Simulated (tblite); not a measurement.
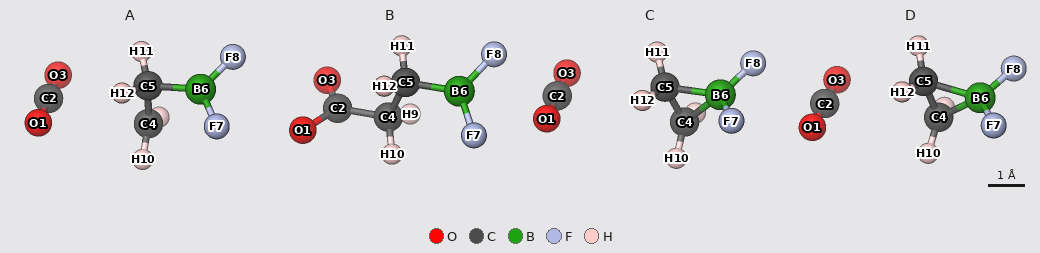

4 geometries from one relaxation of C$_{3}$H$_{4}$BF$_{2}$O$_{2}$ (multiplicity 2), in shuffled order. A ball-and-stick model, seen at a tilt.

These are results of GFN2-xTB geometry optimisation, gas phase (tblite), not measurements. 

**Put them in the order of the run, from the start to the converged end.**

B, A, C, D. They are steps 0, 30, 46, 103, at +53.8 kcal/mol, +7.41 kcal/mol, +3.20 kcal/mol relative to the last. C2 moves most after the best rigid fit: 0.96 Å. Largest moves by element: C 0.96 Å, F 0.56 Å, H 0.46 Å, O 0.32 Å, B 0.23 Å. Some distances before and after: C2–C4 1.498 → 3.342 Å, C4–B6 2.574 → 1.678 Å, O1–C2 1.386 → 1.143 Å, B6–F8 1.453 → 1.342 Å. Bonds break, among them: C2–C4 (1.50 → 3.34 Å). Among the angles between lasting bonds that change: O1–C2–O3 120.9° → 180.0°, C4–C5–B6 111.2° → 64.2°, C5–C4–H10 109.2° → 118.8°. After 103 geometry steps the energy has fallen by 53.8 kcal/mol.

Timing: the GFN2-xTB geometry optimisation behind this (12 atoms in its input) took 0.39 s of wall time on one thread of Arm Neoverse V2, with a peak memory of 0.18 GiB. The host was shared, so the time is rough.
